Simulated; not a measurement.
# CuF2: what a guessed cell relaxes into, part 3 of 3

Where does this trial cell of CuF2 go when cell and atoms are let free?

DFT PBE, scalar-relativistic, plane waves, PAW. The steps go on from the part before.

## 5. Relaxing again on a mesh for the new cell

input.yaml reads:

```yaml
crystal:
  lattice:
    - [3.7505380726, 0.0, 0.0]
    - [-1.8752690363, 3.2480612488, 0.0]
    - [0.0, 0.0, 4.4740349459]
  atoms:
    - { symbol: Cu, position: [0.0, 0.0, 0.5], spin: 0.63 }
    - { symbol: F, position: [0.3333333333, 0.6666666667, 0.5], spin: 0.25 }
    - { symbol: F, position: [0.6666666667, 0.3333333333, 0.5], spin: 0.25 }
basis:
  ecutwfc: 420
kpoints:
  mp_grid: { grid: [12, 12, 10] }
hamiltonian:
  xc: pbe
scf:
  occupations: { method: gaussian, width: 0.1 }
output:
  forces: true
  stress: true
  eigenvalues: true
  populations: true
  write_density: true
  write_potential: true
  elf: true
  volumetric_format: npy
magnetization:
  spin_polarized: true
relax:
  adjacent_minimum: "off"
  f_tol: 0.01
  max_steps: 80
  cell: { stress_tol: 0.05 }
```

Run with:

```bash
$ dft run input.yaml --threads 1 --pin off --max-ram 2560MiB --backend cpu --events-out ev --progress --plain --runs-dir out
```

What it wrote:

```text
Warning: RAYON_NUM_THREADS=1 ignored (pool sized by the plan → 1); use --threads N
Engine: dft, x86_64-unknown-linux-gnu
Pseudopotentials: kind: paw
Pseudopotential: Cu, paw, valence charge 19, recommended cutoff 420 eV (normal), Cu.paw
Pseudopotential: F, paw, valence charge 7, recommended cutoff 420 eV (normal), F.paw
Functional definition: PBE
  parameter kappa = 0.804
  parameter beta = 0.06672455060314922
  exchange = pbe_x(kappa = kappa, mu = beta*pi^2/3)
  correlation = pbe_c(beta = beta)
Crystal: 3 atoms, lattice volume = 54.503 Å³
Basis set: ecut = 420 eV, 1083 PW (Γ), exchange–correlation on 54×54×60 points (8 copies of the dense FFT grid, shifted against one another)
Bands: 22, of which v1, the nominal top of the filled ones, is band 17 counted from 1 (16 counted from 0)
Symmetry: 24 space group operations
Space group: P6/mmm (ITA 191), of the structure as read, at distance tolerance 3.8e-5 Å
Magnetic group: BNS 191.233 (UNI 1463), of the structure as read, at distance tolerance 3.8e-5 Å
k-points: 114 of 1440
Non-local potential: Cu, projectors of the file, l = 0: 3, l = 1: 2, l = 2: 3, l = 3: 1
Non-local potential: F, projectors of the file, l = 0: 2, l = 1: 2, l = 2: 1
PAW form: soft (Blöchl's): semilocal exchange-correlation on the pseudo side does not see the compensation charge
PAW one-centre angular grid: Cu, 590 points (default); XC on 64 Gauss nodes
PAW one-centre angular grid: F, 110 points (default); XC on 64 Gauss nodes
Initial density: superposition of atomic densities (chi_scale 0.1, normalization cell, long waves kept (reshape's long-wave potential 0.03 eV rms))
Starting moments: Σ|m| = 1.13 μB on 3 of 3 sites
Initial wavefunctions: pseudopotential atomic-orbital guess
Functional: x = pbe(κ = 0.804, μ = 0.2195149727645171), c = pbe(β = 0.06672455060314922)
SCF iter   1: F=—  HF=-8244.948709 eV  |F-HF|=—  |Δ(HF+E_count)|=         —  Δρ=1.55e-1 (↑8.90e-2 ↓1.55e-1)  dr2=2.42e1  dr2_m=8.51e-1  M=0.433 μB ∫|m|=0.494 μB  β_m=0.30  ethr=3.10e-3  ⟨swp⟩=5.0  Hψ=20977  notcnv=0
preconditioner: auto → none  [metal: Δε(μ)=0.013 eV  Ē_g=15.315 eV  σ=0.100 eV  W_gap=0.07  n_scr=20 (ndim 8)  ℏωp=25.1 eV  f_vac=0.403  D(μ)=2.74/eV (n_scr^D=22)  sad-step TF]
SCF iter   2: F=—  HF=-8239.331723 eV  |F-HF|=—  |Δ(HF+E_count)|=    5.62e0  Δρ=5.62e-2 (↑2.13e-2 ↓5.62e-2)  dr2=3.24e0  dr2_m=2.32e-1  M=0.654 μB ∫|m|=0.707 μB  β_m=0.30  ethr=3.10e-3  ⟨swp⟩=3.0  Hψ=12692  notcnv=0  defer=228
SCF iter   3: F=—  HF=-8238.799763 eV  |F-HF|=—  |Δ(HF+E_count)|=   5.32e-1  Δρ=6.08e-2 (↑1.96e-2 ↓6.08e-2)  dr2=1.23e0  dr2_m=3.63e-1  M=0.950 μB ∫|m|=1.010 μB  β_m=0.30  ethr=3.10e-3  ⟨swp⟩=2.5  Hψ=9012  notcnv=0  defer=241
SCF iter   4: F=—  HF=-8239.136056 eV  |F-HF|=—  |Δ(HF+E_count)|=   3.36e-1  Δρ=6.10e-2 (↑2.24e-2 ↓6.10e-2)  dr2=3.09e0  dr2_m=2.01e-1  M=0.711 μB ∫|m|=0.770 μB  β_m=0.30  ethr=3.10e-3  ⟨swp⟩=2.1  Hψ=11596  notcnv=0  defer=228
SCF iter   5: F=—  HF=-8238.937246 eV  |F-HF|=—  |Δ(HF+E_count)|=   1.99e-1  Δρ=5.29e-2 (↑9.21e-3 ↓5.29e-2)  dr2=1.00e0  dr2_m=4.06e-1  M=0.995 μB ∫|m|=1.063 μB  β_m=0.30  ethr=3.10e-3  ⟨swp⟩=2.2  Hψ=8940  notcnv=0  defer=243
SCF iter   6: F=—  HF=-8238.958352 eV  |F-HF|=—  |Δ(HF+E_count)|=   2.11e-2  Δρ=4.38e-2 (↑7.71e-3 ↓4.38e-2)  dr2=8.86e-1  dr2_m=2.16e-1  M=1.000 μB ∫|m|=1.071 μB  β_m=0.30  ethr=3.03e-3  ⟨swp⟩=1.1  Hψ=6855  notcnv=0  defer=228
SCF iter   7: F=—  HF=-8238.877043 eV  |F-HF|=—  |Δ(HF+E_count)|=   8.13e-2  Δρ=1.07e-2 (↑4.89e-3 ↓1.07e-2)  dr2=2.38e-2  dr2_m=2.73e-2  M=0.999 μB ∫|m|=1.067 μB  β_m=1.00  ethr=2.69e-3  ⟨swp⟩=2.0  Hψ=5740  notcnv=0  defer=228
SCF iter   8: F=—  HF=-8238.874864 eV  |F-HF|=—  |Δ(HF+E_count)|=   2.18e-3  Δρ=3.01e-3 (↑3.01e-3 ↓2.98e-3)  dr2=1.46e-2  dr2_m=1.54e-4  M=1.000 μB ∫|m|=1.078 μB  β_m=0.30  ethr=7.20e-5  ⟨swp⟩=1.0  Hψ=6843  notcnv=0  defer=228
SCF iter   9: F=—  HF=-8238.877493 eV  |F-HF|=—  |Δ(HF+E_count)|=   2.63e-3  Δρ=2.65e-3 (↑2.65e-3 ↓1.55e-3)  dr2=6.53e-3  dr2_m=3.02e-4  M=1.000 μB ∫|m|=1.080 μB  β_m=0.30  ethr=4.41e-5  ⟨swp⟩=1.0  Hψ=4784  notcnv=0  defer=228
SCF iter  10: F=—  HF=-8238.878732 eV  |F-HF|=—  |Δ(HF+E_count)|=   1.24e-3  Δρ=1.75e-3 (↑1.42e-3 ↓1.75e-3)  dr2=5.65e-5  dr2_m=1.25e-3  M=1.000 μB ∫|m|=1.081 μB  β_m=0.30  ethr=1.98e-5  ⟨swp⟩=1.3  Hψ=5118  notcnv=0  defer=228
SCF iter  11: F=—  HF=-8238.879707 eV  |F-HF|=—  |Δ(HF+E_count)|=   9.75e-4  Δρ=1.14e-3 (↑1.04e-3 ↓1.14e-3)  dr2=5.20e-6  dr2_m=5.90e-4  M=1.000 μB ∫|m|=1.083 μB  β_m=0.30  ethr=1.71e-7  ⟨swp⟩=2.0  Hψ=8563  notcnv=0  defer=228
SCF iter  12: F=—  HF=-8238.880206 eV  |F-HF|=—  |Δ(HF+E_count)|=   4.99e-4  Δρ=8.14e-4 (↑8.14e-4 ↓6.81e-4)  dr2=7.13e-6  dr2_m=2.79e-4  M=1.000 μB ∫|m|=1.084 μB  β_m=0.30  ethr=1.58e-8  ⟨swp⟩=2.0  Hψ=8625  notcnv=0  defer=228
Mixer restart at iter 12: flushing history
spin-set hold released at iteration 12 (site moments contracting): the magnetisation degrees of freedom join the quasi-Newton model from the next iteration; the mixer history was flushed
SCF iter  13: F=—  HF=-8238.880462 eV  |F-HF|=—  |Δ(HF+E_count)|=   2.56e-4  Δρ=7.16e-4 (↑5.57e-4 ↓7.16e-4)  dr2=1.46e-5  dr2_m=2.01e-4  M=1.000 μB ∫|m|=1.085 μB  β_m=0.65  ethr=1.58e-8  ⟨swp⟩=2.0  Hψ=8575  notcnv=0  defer=228
SCF iter  14: F=—  HF=-8238.881199 eV  |F-HF|=—  |Δ(HF+E_count)|=   7.37e-4  Δρ=2.28e-3 (↑6.39e-4 ↓2.28e-3)  dr2=3.36e-3  dr2_m=3.60e-4  M=1.000 μB ∫|m|=1.088 μB  β_m=0.38  ethr=1.58e-8  ⟨swp⟩=3.0  Hψ=10994  notcnv=0  defer=228  recentre
SCF iter  15: F=—  HF=-8238.880736 eV  |F-HF|=—  |Δ(HF+E_count)|=   4.64e-4  Δρ=9.96e-5 (↑9.96e-5 ↓9.85e-5)  dr2=3.59e-7  dr2_m=4.79e-6  M=1.000 μB ∫|m|=1.087 μB  β_m=0.66  ethr=1.58e-8  ⟨swp⟩=3.0  Hψ=10877  notcnv=0  defer=228
SCF iter  16: F=—  HF=-8238.881294 eV  |F-HF|=—  |Δ(HF+E_count)|=   5.59e-4  Δρ=4.79e-5 (↑1.66e-5 ↓4.79e-5)  dr2=4.43e-7  dr2_m=4.66e-7  M=1.000 μB ∫|m|=1.088 μB  β_m=0.77  ethr=3.03e-10  ⟨swp⟩=14.6  Hψ=40545  notcnv=0
SCF iter  17: F=—  HF=-8238.881295 eV  |F-HF|=—  |Δ(HF+E_count)|=   5.25e-7  Δρ=3.17e-5 (↑3.17e-5 ↓2.23e-5)  dr2=9.25e-7  dr2_m=1.63e-8  M=1.000 μB ∫|m|=1.088 μB  β_m=0.58  ethr=1.09e-9  ⟨swp⟩=2.0  Hψ=8566  notcnv=0
SCF iter  18: F=-8238.881295 eV  HF=-8238.881295 eV  |F-HF|=3.82e-9  |Δ(HF+E_count)|=   3.11e-7  Δρ=1.87e-6 (↑1.82e-6 ↓1.87e-6)  dr2=2.83e-9  dr2_m=6.73e-10  M=1.000 μB ∫|m|=1.088 μB  ethr=3.03e-10  ⟨swp⟩=6.4  Hψ=31584  notcnv=0
SCF 1 converged in 18 iterations: F = -8238.881295 eV  dr2 = 2.83e-9
relax step   1: F+E_penalty+E_count = -8238.88129467 eV  Δ(F+E_penalty+E_count) = +0.000e0 eV  max|allowed force component| = 1.419e-16 eV/Å  Δτ_max = 0.0000 Å  P = +0.002 GPa  Ω = 54.503 Å³  (18 SCF iters, dr2 threshold 1.00e-7 eV, accepted)
Initial density: handed on by an earlier stage of this run
Starting moments: Σ|m| = 1.13 μB on 3 of 3 sites; this step starts from the density that it was given
Initial wavefunctions: pseudopotential atomic-orbital guess (no wavefunctions were taken with the density)
iter 1 solved again at ethr=5.19e-8 eV; its pass at ethr=3.10e-3 eV (dr2=1.71e-5 eV) is discarded
SCF iter   1: F=—  HF=-8238.881294 eV  |F-HF|=—  |Δ(HF+E_count)|=         —  Δρ=1.82e-6 (↑1.82e-6 ↓1.58e-6)  dr2=1.83e-9  dr2_m=6.67e-10  M=1.000 μB ∫|m|=1.088 μB  β_m=0.30  ethr=5.19e-8  ⟨swp⟩=3.0  Hψ=34979  notcnv=0
eigensolver tolerance schedule: the retry pair's looser diagonalisation over-reported the residual by 9336.42 of it (diagonalisation noise at 0.19 of the residual, at the tolerance the schedule requests for it); recorded, not acted on — ethr = c·dr2/N_el stays at c = 1.0e-1
preconditioner: auto → none  [metal: Δε(μ)=0.006 eV  Ē_g=14.174 eV  σ=0.100 eV  W_gap=0.03  n_scr=20 (ndim 8)  ℏωp=25.1 eV  f_vac=0.425  D(μ)=1.73/eV (n_scr^D=20)]
SCF iter   2: F=—  HF=-8238.881295 eV  |F-HF|=—  |Δ(HF+E_count)|=   6.88e-7  Δρ=2.97e-6 (↑9.62e-7 ↓2.97e-6)  dr2=3.59e-9  dr2_m=1.24e-9  M=1.000 μB ∫|m|=1.088 μB  β_m=0.30  ethr=5.56e-12  ⟨swp⟩=2.9  Hψ=9744  notcnv=0
SCF iter   3: F=—  HF=-8238.881295 eV  |F-HF|=—  |Δ(HF+E_count)|=  2.26e-10  Δρ=9.99e-7 (↑9.99e-7 ↓7.06e-7)  dr2=3.30e-10  dr2_m=2.62e-10  M=1.000 μB ∫|m|=1.088 μB  β_m=0.36  ethr=5.56e-12  ⟨swp⟩=2.0  Hψ=6189  notcnv=0
SCF iter   4: F=—  HF=-8238.881295 eV  |F-HF|=—  |Δ(HF+E_count)|=  2.22e-10  Δρ=7.62e-7 (↑3.19e-7 ↓7.62e-7)  dr2=1.90e-10  dr2_m=1.06e-10  M=1.000 μB ∫|m|=1.088 μB  β_m=0.32  ethr=1.00e-12  ⟨swp⟩=2.0  Hψ=7668  notcnv=0
SCF iter   5: F=-8238.881295 eV  HF=-8238.881295 eV  |F-HF|=2.00e-11  |Δ(HF+E_count)|=  2.55e-11  Δρ=2.73e-7 (↑6.42e-8 ↓2.73e-7)  dr2=2.92e-11  dr2_m=1.04e-11  M=1.000 μB ∫|m|=1.088 μB  ethr=1.00e-12  ⟨swp⟩=4.0  Hψ=21533  notcnv=0
SCF 2 converged in 5 iterations: F = -8238.881295 eV  dr2 = 2.92e-11
relax step   2: F+E_penalty+E_count = -8238.88129467 eV  Δ(F+E_penalty+E_count) = -3.902e-9 eV  max|allowed force component| = 1.480e-16 eV/Å  Δτ_max = 0.0000 Å  P = +0.002 GPa  Ω = 54.503 Å³  stress off target by 4.87e-2 GPa  SCF on the basis re-selected at this cell (its energy is not comparable with the rows above)  (5 SCF iters)
basis re-selected at this cell: Δ(F+E_penalty+E_count) = -3.902e-9 eV, ΔP = +0.000 GPa vs the last step (what re-selecting the basis moved, of the pressure what is left beyond the Pulay correction that the steps carried, after the strain that the cell walked since its last selection, with what the two solves' SCF thresholds leave and, on support functions, any second-order correction that the steps lacked; it is no measure of the basis error at this ecutwfc). This SCF's stress stands 4.87e-2 GPa from its target on what of the cell is left free (relax.cell.stress_tol is 5.00e-2 GPa) and its largest allowed force component is 1.48e-16 eV/Å (relax.f_tol is 1.00e-2 eV/Å): within both
SCF converged after 5 iterations
Magnetization: 1.0000 μB (17.0000 up, 16.0000 down)
Absolute magnetization: 1.0787 μB (∫|ρ↑−ρ↓|, with the PAW one-centre terms)
Spin contamination: 0.0018 ħ² per cell (⟨S²⟩ above its minimum at these occupations)
Per-site moments (μB) at R_I (Å): [(0.5732489610549222, 0.8932168434106945), (0.22890391063658214, 0.8932168434106945), (0.22890391063658197, 0.8932168434106945)]
Free energy (F): -8238.881295 eV
Harris-Foulkes:  -8238.881295 eV  (|F-HF|=2.00e-11)
Internal energy: -8238.872670 eV  (E = F + TS)
E sigma→0 (E₀):  -8238.876982 eV
Entropy (-TS):   -0.008625 eV (-2.875 meV/atom)
Fermi energy:    1.680960 eV
--- Per-component energies (eV) ---
  E_band       = -723.056610
  E_kinetic    = 705.656958
  E_local      = -8162.151235  (includes V_loc(G=0)·N_el)
  E_nonlocal   = 544.910644
  E_hartree    = 3547.319108
  E_xc         = -244.493270
  E_vxc        = -313.790317  (∫ρ·V_xc dr)
  E_paw        = -2068.469316  (= ΣΔE_a)
  E_vpaw       = -592.325233  (= ΣTr[D̂ρ^β])
  E_aug_tail   = 0.004214  (compensation charges beyond the density's cutoff)
  E_ewald      = -2561.649771
  E_smearing   = -0.008625  (= −TS)
  E_closure    = 0.000000  (closes the sum)
  Σ components = -8238.881295   (vs F -8238.881295, Δ=0.00e0)
--- Forces (eV/Å), atoms counted from 1 ---
  atom   1  Cu    -0.00000000     0.00000000     0.00000000
  atom   2  F     -0.00000000     0.00000000     0.00000000
  atom   3  F     -0.00000000    -0.00000000     0.00000000
  max |Σ_I F_I| component: 6.48e-17 eV/Å
--- Stress (GPa, compression-positive) ---
       -0.020960       0.000000       0.000000
        0.000000      -0.020960       0.000000
        0.000000       0.000000       0.048720
  P = ⅓ Tr σ = 0.0023 GPa (0.023 kbar)
--- Band table (eV; the first three rows and the last of 228) ---
  k-point 0 ↑: bands = ["-110.3431", "-68.0161", "-68.0161", "-67.1097", "-21.3319", "-19.1876", "-4.1092", "-4.1092", "-2.2331", "-0.7675", "-0.7675", "-0.2480", "0.0572", "0.0668", "0.0668", "0.8156", "0.8156", "3.8881", "10.7486", "11.1062", "14.7993", "14.7993"]
  k-point 1 ↑: bands = ["-110.3431", "-68.0161", "-68.0161", "-67.1096", "-21.3316", "-19.1875", "-4.1089", "-4.1089", "-2.2548", "-0.7667", "-0.7667", "-0.2504", "0.0659", "0.0659", "0.0698", "0.8156", "0.8156", "3.9733", "9.8055", "12.1052", "14.8457", "14.8457"]
  k-point 2 ↑: bands = ["-110.3431", "-68.0161", "-68.0161", "-67.1096", "-21.3309", "-19.1873", "-4.1078", "-4.1078", "-2.3114", "-0.7652", "-0.7652", "-0.2560", "0.0636", "0.0636", "0.1011", "0.8157", "0.8157", "4.2220", "8.7717", "13.3104", "14.9766", "14.9766"]
  k-point 113 ↓: bands = ["-109.6121", "-67.0874", "-67.0874", "-66.8407", "-19.8939", "-19.8939", "-4.4556", "-1.7375", "-1.7375", "-1.4119", "-1.4119", "0.7330", "0.7812", "0.7812", "0.8056", "0.8056", "1.0144", "7.7048", "8.0579", "12.0461", "12.0461", "14.0494"]
--- Relaxed structure (1 steps of the walk, 1 accepted, 1 SCFs on fresh bases) ---
  F+E_penalty+E_count = -8238.88129467 eV   max|allowed force component| = 1.480e-16 eV/Å   (the final SCF, on the basis selected at the relaxed cell)
  cell:  # Å, volume = 54.5026 Å³
    - [3.750538072639072, 0.0, 0.0]
    - [-1.875269036319536, 3.2480612487661626, 0.0]
    - [0.0, 0.0, 4.4740349459]
  atoms:
    - { symbol: Cu, position: [0.0, 0.0, 0.49999999999999994] }
    - { symbol: F, position: [0.33333333333333326, 0.6666666666666665, 0.49999999999999994] }
    - { symbol: F, position: [0.6666666666666665, 0.33333333333333326, 0.49999999999999994] }
--- Löwdin populations: 3 sites ---
  site symbol       q [e]    m [muB]
     0     Cu     17.8116     0.5142
     1      F      7.5310     0.2421
     2      F      7.5310     0.2421
  spilling = 0.003829 (of n_electrons = 33.000000)
```

It took 14 s on 1 thread of AMD EPYC 9R45 (Zen 5), shared host; peak memory 0.55 GiB.

The steps of the relaxation:

| step | E - E(step 1) (eV/cell) | largest force component (eV/Å) | pressure (GPa) | volume (Å³) |
| --- | --- | --- | --- | --- |
| 1 | 0.0000 | 0.0000 | 0.00 | 54.50 |
| 2 | 0.0000 | 0.0000 | 0.00 | 54.50 |

Step 1 is the start. Step 2 repeats the geometry before it on a plane-wave basis chosen anew for that cell, so its energy need not be comparable with the rows above.

|  | before | after | change |
| --- | --- | --- | --- |
| a (Å) | 3.751 | 3.751 | 0.0 % |
| b (Å) | 3.751 | 3.751 | 0.0 % |
| c (Å) | 4.474 | 4.474 | 0.0 % |
| volume (Å³/atom) | 18.17 | 18.17 | 0.0 % |
| shortest distance (Å) | 2.165 | 2.165 | 0.0 % |
| space group (0.01 Å) | P6/mmm | P6/mmm | same |

Forces and stress were held to the start's 24 operations: a distortion of lower symmetry was not tested.

Per atom:

```csv
atom,moment in the atom's sphere (μB),Löwdin electrons
Cu1,0.57,17.81
F2,0.23,7.53
F3,0.23,7.53
```

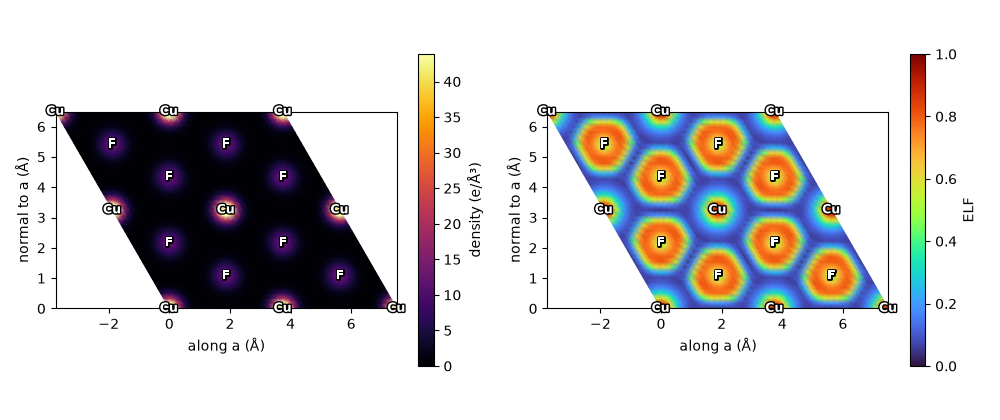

Density (left) and ELF (right) in a lattice plane of the grid's cell (edges 3.75 and 3.75 Å, at 0.500 of the third edge), which holds Cu and F. Only atoms in the plane are labelled; the density scale stops at 43.88 e/Å³. Both are smooth fields of the valence electrons: close to the nuclei they are not physical.

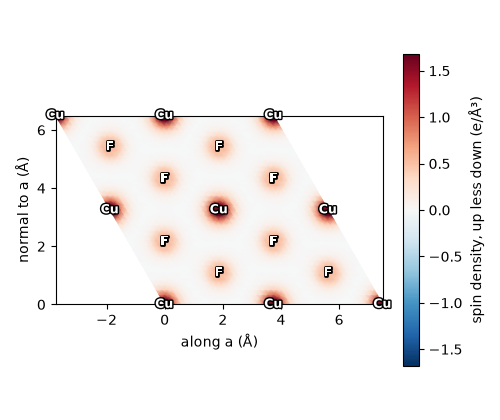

Spin density in a lattice plane of the grid's cell (edges 3.75 and 3.75 Å, at 0.500 of the third edge), which holds Cu and F.

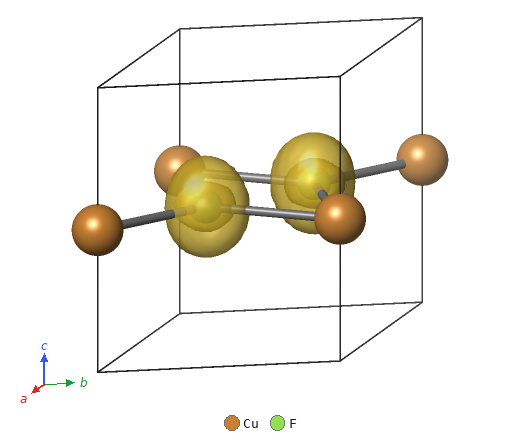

Surface of ELF = 0.78, drawn in one cell.

Maxima of ELF outside the ion cores: 0.84 in the shell around F, 0.5 Å from F.

## 6. A run with other settings

input.yaml, as its differences from that of step 5:

```diff
@@ -11,2 +11,3 @@
   ecutwfc: 420
+  ecutrho_ratio: 2
 kpoints:
@@ -17,17 +18,8 @@
   occupations: { method: gaussian, width: 0.1 }
+  max_iter: 50
 output:
   forces: true
+  eigenvalues: true
   stress: true
-  eigenvalues: true
-  populations: true
-  write_density: true
-  write_potential: true
-  elf: true
-  volumetric_format: npy
 magnetization:
   spin_polarized: true
-relax:
-  adjacent_minimum: "off"
-  f_tol: 0.01
-  max_steps: 80
-  cell: { stress_tol: 0.05 }
```

Run with:

```bash
$ dft run input.yaml --threads 1 --pin off --max-ram 2560MiB --backend cpu --events-out ev --progress --plain --runs-dir out
```

What it wrote (excerpt; [...] marks lines left out):

```text
Warning: basis.ecutrho_ratio = 2 (ecutrho = 840 eV) is below the records' recommended 1680 eV
settings of this run that can trade accuracy for cost: basis.ecutrho_ratio < 4. Do not mix this run's numbers with those of runs without the same settings; the input reference describes each key
Warning: RAYON_NUM_THREADS=1 ignored (pool sized by the plan → 1); use --threads N
[...]
Pseudopotentials: kind: paw
Pseudopotential: Cu, paw, valence charge 19, recommended cutoff 420 eV (normal), Cu.paw
[...]
  atom   2  F      0.00000000     0.00000000     0.00000000
  atom   3  F      0.00000000    -0.00000000     0.00000000
[...]
--- Stress (GPa, compression-positive) ---
        0.857552       0.000000       0.000000
        0.000000       0.857552       0.000000
        0.000000       0.000000       0.880424
  P = ⅓ Tr σ = 0.8652 GPa (8.652 kbar)
--- Band table (eV; the first three rows and the last of 228) ---
[... band rows left out ...]
[...]
settings of this run that can trade accuracy for cost: basis.ecutrho_ratio < 4. Do not mix this run's numbers with those of runs without the same settings; the input reference describes each key
```

It took 15 s on 1 thread of AMD EPYC 9R45 (Zen 5), shared host; peak memory 0.55 GiB.

## 7. Checking the result

This run ends as converged, with warnings (cutoff below recommended). Its log warns: «basis.ecutrho_ratio = 2 (ecutrho = 840 eV) is below the records' recommended 1680 eV»

The suspect setting: basis.ecutrho_ratio is 2. The grid or cutoff for the density and potential is too coarse for the wavefunction basis: a density holds Fourier components up to twice the waves' wavevector.

To undo it: delete basis.ecutrho_ratio (the default then holds).

```csv
run,ending,energy change,pressure (GPa),gap (eV),abs. moment (μB),force (eV/Å),cycles,time
step 5,converged,0,0.0,0.00,1.08,0.00,-,14 s
altered,converged,-11.0 meV/atom,0.9,0.00,1.11,0.00,19,15 s
```

Changing the numerical grids moves the energy by -11.0 meV/atom, and the pressure goes from 0.0 to 0.9 GPa. The log warns that the cutoff is under what these potentials recommend, so the shift holds truncation error.

## 8. What came out

What follows sums up all 3 parts. Changes of volume or cell count from the first structure of part 1.

```
                                                              quantity                                                                       value
                                symmetry at the end (tolerance 0.05 Å)                                                space group P6/mmm (No. 191)
                                                     conventional cell  a = 3.751 Å, b = 3.751 Å, c = 4.474 Å, α = 90.00°, β = 90.00°, γ = 120.00°
                                                                volume                                                               18.17 Å³/atom
energy over the elements (uncorrected; H, N, O, F and Cl as molecules)                                                               -0.84 eV/atom
                                                       gap on the mesh                                                                none (metal)
                                                          total moment                                                                1.00 μB/cell
```

In words: The space group P6/mmm (No. 191) is kept, and the volume per atom grows by 25.4 % from the first guess. A negative formation energy is needed for stability but isn't enough; other structures and compounds were not set against it here. No finished test with a distortion of lower symmetry is shown, so the end may be a saddle point. Layers here are held mostly by dispersion, which this level lacks, so their spacing and the stiffness across them are unreliable there. Other magnetic orders were not searched.
